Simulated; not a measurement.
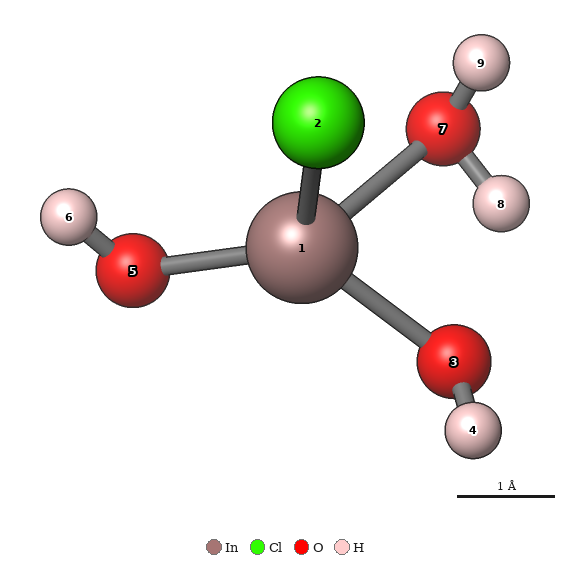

The starting structure (ball-and-stick view, seen at a tilt; atoms are numbered from 1 in the order of the input). Sticks mark near contacts. Bond lengths as drawn: Cl–In 2.37 Å, H–O 0.97 to 0.99 Å and In–O 1.99 to 2.31 Å.

**Run report: InH4ClO3, molecular dynamics (part 1 of 4)**

- system: InH4ClO3
- method: RKS r2SCAN-D4/def2-SVP

It belongs to a series of runs on one base structure; here: dynamics from the highest image of the converged band. Figures and captions count atoms from 1; the log counts them from 0 in places.

**Input file**
```yaml
crystal:
  periodic: [false, false, false]
  atoms:
    - { symbol: In, position_ang: [-0.231181, -0.111016, 0.196961] }
    - { symbol: Cl, position_ang: [-0.323562, -1.1201, 2.341395] }
    - { symbol: O, position_ang: [1.60787, 0.42673, -0.458693] }
    - { symbol: H, position_ang: [2.249488, -0.277051, -0.615149] }
    - { symbol: O, position_ang: [-1.791971, -0.217525, -1.036825] }
    - { symbol: H, position_ang: [-2.547448, -0.619019, -0.58347] }
    - { symbol: O, position_ang: [0.160341, 2.045606, 0.918831] }
    - { symbol: H, position_ang: [1.06736, 1.930371, 0.544597] }
    - { symbol: H, position_ang: [0.275404, 2.039505, 1.881851] }
basis:
  gaussian: { orbitals: def2-SVP }
hamiltonian:
  xc: r2scan
  dispersion: d4
md:
  timestep: 0.5
  n_steps: 200
  ensemble: nve
  temperature: 300.0
  initial_velocities: maxwell_boltzmann
  seed: 9694
```

Command:
```bash
dft run input.yaml --threads 4 --pin off --max-ram 5120MiB --backend cpu --events-out ev --progress --plain --runs-dir out
```

**Log**
```
Engine: dft, x86_64-unknown-linux-gnu
Functional definition: r2SCAN
  parameter k0 = 0.174
  parameter k1 = 0.065
  parameter a1 = 4.9479
  exchange = r2scan_x(k0 = k0, k1 = k1, a1 = a1)
  correlation = r2scan_c
1172 factors; their error is unknown
mean field evaluation 1: about -23880.3728 eV, gradient 8.9e1 eV
mean field evaluation 2: about -23792.5361 eV, gradient 2.1e2 eV
mean field evaluation 4: about -23894.0877 eV, gradient 1.9e1 eV
mean field evaluation 8: about -23894.7469 eV, gradient 1.9e-1 eV
mean field evaluation 16: about -23894.7162 eV, gradient 1.2e-4 eV
mean field -23894.71624522 eV, -878.1146255915 hartree, gradient 2.1e-5 eV, S^2 0.000000; 0 other end points of the search recorded, 0 dependent functions left out
the calculation of the forces begins
reference -23894.71626224 eV, -878.1146262170 hartree; 33, 33 occupied and 73, 73 virtual orbitals, 1172 factors
md step     0: t =     0.00 fs  T =   300.0 K  F+E_penalty+E_count = -23894.76126806 eV  E_kin = 0.271446 eV  conserved = -23894.48982207 eV  (29 SCF iters)
these checks for a lower state are left out or cut short: starts, cluster_reference, orbital_swaps, neighbouring_geometries, increment
1172 factors; their error is unknown
mean field -23894.71175018 eV, -878.1144604016 hartree, gradient 1.2e-5 eV, S^2 0.000000; 0 other end points of the search recorded, 0 dependent functions left out
the calculation of the forces begins
reference -23894.71176720 eV, -878.1144610272 hartree; 33, 33 occupied and 73, 73 virtual orbitals, 1172 factors
md step     1: t =     0.50 fs  T =   295.2 K  F+E_penalty+E_count = -23894.75679453 eV  E_kin = 0.267073 eV  conserved = -23894.48972196 eV  (32 SCF iters)
[... from here on the SCF iterations and repeated set-up lines of each step are left out, up to the last step ...]
md step     2: t =     1.00 fs  T =   282.1 K  F+E_penalty+E_count = -23894.74477181 eV  E_kin = 0.255287 eV  conserved = -23894.48948462 eV  (32 SCF iters)
md step     3: t =     1.50 fs  T =   264.9 K  F+E_penalty+E_count = -23894.72888244 eV  E_kin = 0.239660 eV  conserved = -23894.48922198 eV  (31 SCF iters)
md step     4: t =     2.00 fs  T =   247.8 K  F+E_penalty+E_count = -23894.71323789 eV  E_kin = 0.224192 eV  conserved = -23894.48904550 eV  (32 SCF iters)
md step     5: t =     2.50 fs  T =   233.9 K  F+E_penalty+E_count = -23894.70063891 eV  E_kin = 0.211622 eV  conserved = -23894.48901720 eV  (31 SCF iters)
md step     6: t =     3.00 fs  T =   223.8 K  F+E_penalty+E_count = -23894.69159370 eV  E_kin = 0.202467 eV  conserved = -23894.48912712 eV  (32 SCF iters)
md step     7: t =     3.50 fs  T =   215.7 K  F+E_penalty+E_count = -23894.68445133 eV  E_kin = 0.195145 eV  conserved = -23894.48930633 eV  (32 SCF iters)
md step     8: t =     4.00 fs  T =   206.7 K  F+E_penalty+E_count = -23894.67647015 eV  E_kin = 0.187009 eV  conserved = -23894.48946143 eV  (32 SCF iters)
md step     9: t =     4.50 fs  T =   194.3 K  F+E_penalty+E_count = -23894.66528904 eV  E_kin = 0.175779 eV  conserved = -23894.48951032 eV  (32 SCF iters)
md step    10: t =     5.00 fs  T =   177.7 K  F+E_penalty+E_count = -23894.65022138 eV  E_kin = 0.160810 eV  conserved = -23894.48941135 eV  (32 SCF iters)
md step    11: t =     5.50 fs  T =   158.8 K  F+E_penalty+E_count = -23894.63288389 eV  E_kin = 0.143695 eV  conserved = -23894.48918885 eV  (31 SCF iters)
md step    12: t =     6.00 fs  T =   141.3 K  F+E_penalty+E_count = -23894.61677936 eV  E_kin = 0.127840 eV  conserved = -23894.48893943 eV  (31 SCF iters)
md step    13: t =     6.50 fs  T =   129.3 K  F+E_penalty+E_count = -23894.60576819 eV  E_kin = 0.116971 eV  conserved = -23894.48879713 eV  (31 SCF iters)
md step    14: t =     7.00 fs  T =   125.1 K  F+E_penalty+E_count = -23894.60201715 eV  E_kin = 0.113164 eV  conserved = -23894.48885336 eV  (32 SCF iters)
md step    15: t =     7.50 fs  T =   127.7 K  F+E_penalty+E_count = -23894.60463671 eV  E_kin = 0.115550 eV  conserved = -23894.48908662 eV  (31 SCF iters)
md step    16: t =     8.00 fs  T =   133.3 K  F+E_penalty+E_count = -23894.61002426 eV  E_kin = 0.120655 eV  conserved = -23894.48936966 eV  (31 SCF iters)
md step    17: t =     8.50 fs  T =   137.3 K  F+E_penalty+E_count = -23894.61379581 eV  E_kin = 0.124243 eV  conserved = -23894.48955248 eV  (32 SCF iters)
md step    18: t =     9.00 fs  T =   136.5 K  F+E_penalty+E_count = -23894.61307994 eV  E_kin = 0.123529 eV  conserved = -23894.48955143 eV  (30 SCF iters)
md step    19: t =     9.50 fs  T =   130.9 K  F+E_penalty+E_count = -23894.60782456 eV  E_kin = 0.118439 eV  conserved = -23894.48938584 eV  (32 SCF iters)
md step    20: t =    10.00 fs  T =   123.1 K  F+E_penalty+E_count = -23894.60052988 eV  E_kin = 0.111375 eV  conserved = -23894.48915442 eV  (32 SCF iters)
md step    21: t =    10.50 fs  T =   116.9 K  F+E_penalty+E_count = -23894.59474580 eV  E_kin = 0.105770 eV  conserved = -23894.48897589 eV  (32 SCF iters)
md step    22: t =    11.00 fs  T =   115.3 K  F+E_penalty+E_count = -23894.59323733 eV  E_kin = 0.104309 eV  conserved = -23894.48892863 eV  (32 SCF iters)
md step    23: t =    11.50 fs  T =   119.1 K  F+E_penalty+E_count = -23894.59675400 eV  E_kin = 0.107734 eV  conserved = -23894.48901957 eV  (32 SCF iters)
md step    24: t =    12.00 fs  T =   126.8 K  F+E_penalty+E_count = -23894.60389333 eV  E_kin = 0.114698 eV  conserved = -23894.48919494 eV  (32 SCF iters)
md step    25: t =    12.50 fs  T =   135.4 K  F+E_penalty+E_count = -23894.61192364 eV  E_kin = 0.122550 eV  conserved = -23894.48937398 eV  (32 SCF iters)
md step    26: t =    13.00 fs  T =   142.1 K  F+E_penalty+E_count = -23894.61806006 eV  E_kin = 0.128580 eV  conserved = -23894.48947979 eV  (31 SCF iters)
md step    27: t =    13.50 fs  T =   145.0 K  F+E_penalty+E_count = -23894.62069609 eV  E_kin = 0.131237 eV  conserved = -23894.48945925 eV  (32 SCF iters)
md step    28: t =    14.00 fs  T =   144.7 K  F+E_penalty+E_count = -23894.62022822 eV  E_kin = 0.130923 eV  conserved = -23894.48930508 eV  (32 SCF iters)
md step    29: t =    14.50 fs  T =   143.7 K  F+E_penalty+E_count = -23894.61911867 eV  E_kin = 0.130041 eV  conserved = -23894.48907787 eV  (32 SCF iters)
md step    30: t =    15.00 fs  T =   145.9 K  F+E_penalty+E_count = -23894.62089808 eV  E_kin = 0.131999 eV  conserved = -23894.48889902 eV  (32 SCF iters)
md step    31: t =    15.50 fs  T =   154.1 K  F+E_penalty+E_count = -23894.62828469 eV  E_kin = 0.139398 eV  conserved = -23894.48888680 eV  (32 SCF iters)
md step    32: t =    16.00 fs  T =   168.4 K  F+E_penalty+E_count = -23894.64141345 eV  E_kin = 0.152347 eV  conserved = -23894.48906694 eV  (31 SCF iters)
md step    33: t =    16.50 fs  T =   185.8 K  F+E_penalty+E_count = -23894.65748003 eV  E_kin = 0.168139 eV  conserved = -23894.48934135 eV  (32 SCF iters)
md step    34: t =    17.00 fs  T =   201.9 K  F+E_penalty+E_count = -23894.67223193 eV  E_kin = 0.182677 eV  conserved = -23894.48955507 eV  (32 SCF iters)
md step    35: t =    17.50 fs  T =   213.0 K  F+E_penalty+E_count = -23894.68231813 eV  E_kin = 0.192716 eV  conserved = -23894.48960238 eV  (32 SCF iters)
md step    36: t =    18.00 fs  T =   218.2 K  F+E_penalty+E_count = -23894.68691954 eV  E_kin = 0.197433 eV  conserved = -23894.48948631 eV  (32 SCF iters)
md step    37: t =    18.50 fs  T =   219.3 K  F+E_penalty+E_count = -23894.68775048 eV  E_kin = 0.198452 eV  conserved = -23894.48929873 eV  (29 SCF iters)
md step    38: t =    19.00 fs  T =   219.4 K  F+E_penalty+E_count = -23894.68768287 eV  E_kin = 0.198529 eV  conserved = -23894.48915409 eV  (32 SCF iters)
md step    39: t =    19.50 fs  T =   220.9 K  F+E_penalty+E_count = -23894.68898599 eV  E_kin = 0.199862 eV  conserved = -23894.48912427 eV  (32 SCF iters)
md step    40: t =    20.00 fs  T =   224.3 K  F+E_penalty+E_count = -23894.69218685 eV  E_kin = 0.202976 eV  conserved = -23894.48921111 eV  (32 SCF iters)
md step    41: t =    20.50 fs  T =   228.4 K  F+E_penalty+E_count = -23894.69599633 eV  E_kin = 0.206634 eV  conserved = -23894.48936264 eV  (32 SCF iters)
md step    42: t =    21.00 fs  T =   230.5 K  F+E_penalty+E_count = -23894.69807906 eV  E_kin = 0.208568 eV  conserved = -23894.48951088 eV  (32 SCF iters)
md step    43: t =    21.50 fs  T =   228.2 K  F+E_penalty+E_count = -23894.69612007 eV  E_kin = 0.206522 eV  conserved = -23894.48959821 eV  (32 SCF iters)
md step    44: t =    22.00 fs  T =   220.1 K  F+E_penalty+E_count = -23894.68876308 eV  E_kin = 0.199177 eV  conserved = -23894.48958618 eV  (32 SCF iters)
md step    45: t =    22.50 fs  T =   206.4 K  F+E_penalty+E_count = -23894.67623115 eV  E_kin = 0.186768 eV  conserved = -23894.48946280 eV  (32 SCF iters)
md step    46: t =    23.00 fs  T =   189.2 K  F+E_penalty+E_count = -23894.66049071 eV  E_kin = 0.171233 eV  conserved = -23894.48925761 eV  (32 SCF iters)
md step    47: t =    23.50 fs  T =   172.1 K  F+E_penalty+E_count = -23894.64474526 eV  E_kin = 0.155696 eV  conserved = -23894.48904959 eV  (32 SCF iters)
md step    48: t =    24.00 fs  T =   158.3 K  F+E_penalty+E_count = -23894.63218728 eV  E_kin = 0.143247 eV  conserved = -23894.48893986 eV  (32 SCF iters)
md step    49: t =    24.50 fs  T =   149.7 K  F+E_penalty+E_count = -23894.62446296 eV  E_kin = 0.135475 eV  conserved = -23894.48898748 eV  (32 SCF iters)
md step    50: t =    25.00 fs  T =   145.5 K  F+E_penalty+E_count = -23894.62080852 eV  E_kin = 0.131651 eV  conserved = -23894.48915713 eV  (31 SCF iters)
md step    51: t =    25.50 fs  T =   142.9 K  F+E_penalty+E_count = -23894.61860433 eV  E_kin = 0.129270 eV  conserved = -23894.48933457 eV  (31 SCF iters)
md step    52: t =    26.00 fs  T =   138.9 K  F+E_penalty+E_count = -23894.61509958 eV  E_kin = 0.125694 eV  conserved = -23894.48940519 eV  (31 SCF iters)
md step    53: t =    26.50 fs  T =   132.4 K  F+E_penalty+E_count = -23894.60915065 eV  E_kin = 0.119821 eV  conserved = -23894.48932978 eV  (32 SCF iters)
md step    54: t =    27.00 fs  T =   124.5 K  F+E_penalty+E_count = -23894.60183946 eV  E_kin = 0.112678 eV  conserved = -23894.48916180 eV  (32 SCF iters)
md step    55: t =    27.50 fs  T =   117.9 K  F+E_penalty+E_count = -23894.59569000 eV  E_kin = 0.106687 eV  conserved = -23894.48900325 eV  (31 SCF iters)
md step    56: t =    28.00 fs  T =   115.1 K  F+E_penalty+E_count = -23894.59312561 eV  E_kin = 0.104187 eV  conserved = -23894.48893850 eV  (30 SCF iters)
md step    57: t =    28.50 fs  T =   117.3 K  F+E_penalty+E_count = -23894.59516128 eV  E_kin = 0.106169 eV  conserved = -23894.48899241 eV  (32 SCF iters)
md step    58: t =    29.00 fs  T =   123.6 K  F+E_penalty+E_count = -23894.60098171 eV  E_kin = 0.111849 eV  conserved = -23894.48913318 eV  (32 SCF iters)
md step    59: t =    29.50 fs  T =   131.6 K  F+E_penalty+E_count = -23894.60839647 eV  E_kin = 0.119093 eV  conserved = -23894.48930339 eV  (32 SCF iters)
md step    60: t =    30.00 fs  T =   138.5 K  F+E_penalty+E_count = -23894.61473013 eV  E_kin = 0.125283 eV  conserved = -23894.48944708 eV  (32 SCF iters)
md step    61: t =    30.50 fs  T =   141.7 K  F+E_penalty+E_count = -23894.61772586 eV  E_kin = 0.128206 eV  conserved = -23894.48951966 eV  (32 SCF iters)
md step    62: t =    31.00 fs  T =   140.1 K  F+E_penalty+E_count = -23894.61627767 eV  E_kin = 0.126788 eV  conserved = -23894.48948991 eV  (32 SCF iters)
md step    63: t =    31.50 fs  T =   134.3 K  F+E_penalty+E_count = -23894.61091047 eV  E_kin = 0.121556 eV  conserved = -23894.48935415 eV  (32 SCF iters)
md step    64: t =    32.00 fs  T =   126.7 K  F+E_penalty+E_count = -23894.60379186 eV  E_kin = 0.114634 eV  conserved = -23894.48915743 eV  (31 SCF iters)
md step    65: t =    32.50 fs  T =   120.5 K  F+E_penalty+E_count = -23894.59798098 eV  E_kin = 0.108986 eV  conserved = -23894.48899500 eV  (32 SCF iters)
md step    66: t =    33.00 fs  T =   118.2 K  F+E_penalty+E_count = -23894.59594981 eV  E_kin = 0.106984 eV  conserved = -23894.48896631 eV  (32 SCF iters)
md step    67: t =    33.50 fs  T =   120.5 K  F+E_penalty+E_count = -23894.59811011 eV  E_kin = 0.109013 eV  conserved = -23894.48909739 eV  (31 SCF iters)
md step    68: t =    34.00 fs  T =   125.1 K  F+E_penalty+E_count = -23894.60246127 eV  E_kin = 0.113155 eV  conserved = -23894.48930590 eV  (31 SCF iters)
md step    69: t =    34.50 fs  T =   128.6 K  F+E_penalty+E_count = -23894.60584054 eV  E_kin = 0.116387 eV  conserved = -23894.48945362 eV  (32 SCF iters)
md step    70: t =    35.00 fs  T =   128.8 K  F+E_penalty+E_count = -23894.60600207 eV  E_kin = 0.116558 eV  conserved = -23894.48944418 eV  (32 SCF iters)
md step    71: t =    35.50 fs  T =   125.8 K  F+E_penalty+E_count = -23894.60307872 eV  E_kin = 0.113794 eV  conserved = -23894.48928494 eV  (31 SCF iters)
md step    72: t =    36.00 fs  T =   122.0 K  F+E_penalty+E_count = -23894.59949481 eV  E_kin = 0.110424 eV  conserved = -23894.48907117 eV  (31 SCF iters)
md step    73: t =    36.50 fs  T =   121.1 K  F+E_penalty+E_count = -23894.59853712 eV  E_kin = 0.109619 eV  conserved = -23894.48891838 eV  (32 SCF iters)
md step    74: t =    37.00 fs  T =   125.7 K  F+E_penalty+E_count = -23894.60258801 eV  E_kin = 0.113691 eV  conserved = -23894.48889675 eV  (32 SCF iters)
md step    75: t =    37.50 fs  T =   135.9 K  F+E_penalty+E_count = -23894.61201656 eV  E_kin = 0.123009 eV  conserved = -23894.48900727 eV  (29 SCF iters)
md step    76: t =    38.00 fs  T =   150.2 K  F+E_penalty+E_count = -23894.62512727 eV  E_kin = 0.135929 eV  conserved = -23894.48919820 eV  (32 SCF iters)
md step    77: t =    38.50 fs  T =   165.3 K  F+E_penalty+E_count = -23894.63894873 eV  E_kin = 0.149552 eV  conserved = -23894.48939660 eV  (31 SCF iters)
md step    78: t =    39.00 fs  T =   177.8 K  F+E_penalty+E_count = -23894.65038796 eV  E_kin = 0.160855 eV  conserved = -23894.48953292 eV  (32 SCF iters)
md step    79: t =    39.50 fs  T =   185.4 K  F+E_penalty+E_count = -23894.65734338 eV  E_kin = 0.167786 eV  conserved = -23894.48955772 eV  (31 SCF iters)
md step    80: t =    40.00 fs  T =   187.9 K  F+E_penalty+E_count = -23894.65947920 eV  E_kin = 0.170020 eV  conserved = -23894.48945964 eV  (31 SCF iters)
md step    81: t =    40.50 fs  T =   186.9 K  F+E_penalty+E_count = -23894.65836704 eV  E_kin = 0.169083 eV  conserved = -23894.48928388 eV  (32 SCF iters)
md step    82: t =    41.00 fs  T =   185.2 K  F+E_penalty+E_count = -23894.65674075 eV  E_kin = 0.167612 eV  conserved = -23894.48912840 eV  (32 SCF iters)
md step    83: t =    41.50 fs  T =   185.5 K  F+E_penalty+E_count = -23894.65697401 eV  E_kin = 0.167878 eV  conserved = -23894.48909620 eV  (32 SCF iters)
md step    84: t =    42.00 fs  T =   188.2 K  F+E_penalty+E_count = -23894.65953246 eV  E_kin = 0.170311 eV  conserved = -23894.48922183 eV  (31 SCF iters)
md step    85: t =    42.50 fs  T =   191.3 K  F+E_penalty+E_count = -23894.66248160 eV  E_kin = 0.173047 eV  conserved = -23894.48943474 eV  (32 SCF iters)
md step    86: t =    43.00 fs  T =   191.1 K  F+E_penalty+E_count = -23894.66255917 eV  E_kin = 0.172955 eV  conserved = -23894.48960367 eV  (32 SCF iters)
md step    87: t =    43.50 fs  T =   185.2 K  F+E_penalty+E_count = -23894.65715862 eV  E_kin = 0.167533 eV  conserved = -23894.48962589 eV  (32 SCF iters)
md step    88: t =    44.00 fs  T =   172.9 K  F+E_penalty+E_count = -23894.64589975 eV  E_kin = 0.156411 eV  conserved = -23894.48948921 eV  (31 SCF iters)
md step    89: t =    44.50 fs  T =   156.5 K  F+E_penalty+E_count = -23894.63084851 eV  E_kin = 0.141582 eV  conserved = -23894.48926630 eV  (32 SCF iters)
md step    90: t =    45.00 fs  T =   139.7 K  F+E_penalty+E_count = -23894.61544008 eV  E_kin = 0.126380 eV  conserved = -23894.48905972 eV  (31 SCF iters)
md step    91: t =    45.50 fs  T =   126.0 K  F+E_penalty+E_count = -23894.60290997 eV  E_kin = 0.113966 eV  conserved = -23894.48894443 eV  (32 SCF iters)
md step    92: t =    46.00 fs  T =   117.3 K  F+E_penalty+E_count = -23894.59510743 eV  E_kin = 0.106165 eV  conserved = -23894.48894270 eV  (31 SCF iters)
md step    93: t =    46.50 fs  T =   113.9 K  F+E_penalty+E_count = -23894.59210626 eV  E_kin = 0.103074 eV  conserved = -23894.48903255 eV  (31 SCF iters)
md step    94: t =    47.00 fs  T =   114.2 K  F+E_penalty+E_count = -23894.59252092 eV  E_kin = 0.103352 eV  conserved = -23894.48916903 eV  (30 SCF iters)
md step    95: t =    47.50 fs  T =   116.0 K  F+E_penalty+E_count = -23894.59422124 eV  E_kin = 0.104922 eV  conserved = -23894.48929904 eV  (32 SCF iters)
md step    96: t =    48.00 fs  T =   117.0 K  F+E_penalty+E_count = -23894.59519249 eV  E_kin = 0.105821 eV  conserved = -23894.48937107 eV  (31 SCF iters)
md step    97: t =    48.50 fs  T =   116.1 K  F+E_penalty+E_count = -23894.59435652 eV  E_kin = 0.105007 eV  conserved = -23894.48934915 eV  (32 SCF iters)
md step    98: t =    49.00 fs  T =   113.7 K  F+E_penalty+E_count = -23894.59211278 eV  E_kin = 0.102877 eV  conserved = -23894.48923538 eV  (32 SCF iters)
md step    99: t =    49.50 fs  T =   111.8 K  F+E_penalty+E_count = -23894.59026289 eV  E_kin = 0.101177 eV  conserved = -23894.48908569 eV  (32 SCF iters)
md step   100: t =    50.00 fs  T =   112.9 K  F+E_penalty+E_count = -23894.59111034 eV  E_kin = 0.102116 eV  conserved = -23894.48899452 eV  (32 SCF iters)
md step   101: t =    50.50 fs  T =   118.2 K  F+E_penalty+E_count = -23894.59602276 eV  E_kin = 0.106987 eV  conserved = -23894.48903581 eV  (32 SCF iters)
md step   102: t =    51.00 fs  T =   127.2 K  F+E_penalty+E_count = -23894.60433910 eV  E_kin = 0.115137 eV  conserved = -23894.48920182 eV  (32 SCF iters)
md step   103: t =    51.50 fs  T =   137.2 K  F+E_penalty+E_count = -23894.61350869 eV  E_kin = 0.124110 eV  conserved = -23894.48939860 eV  (32 SCF iters)
md step   104: t =    52.00 fs  T =   144.8 K  F+E_penalty+E_count = -23894.62050409 eV  E_kin = 0.130991 eV  conserved = -23894.48951271 eV  (32 SCF iters)
md step   105: t =    52.50 fs  T =   148.1 K  F+E_penalty+E_count = -23894.62353196 eV  E_kin = 0.134042 eV  conserved = -23894.48948956 eV  (32 SCF iters)
```

The r2SCAN-D4/def2-SVP dynamics run behind this (9 atoms in its input) needed 3.5 min on 4 threads of Intel Xeon 6975P-C (Granite Rapids), with a peak memory of 0.22 GiB. The host was shared, so the time is rough. The program was a development build.
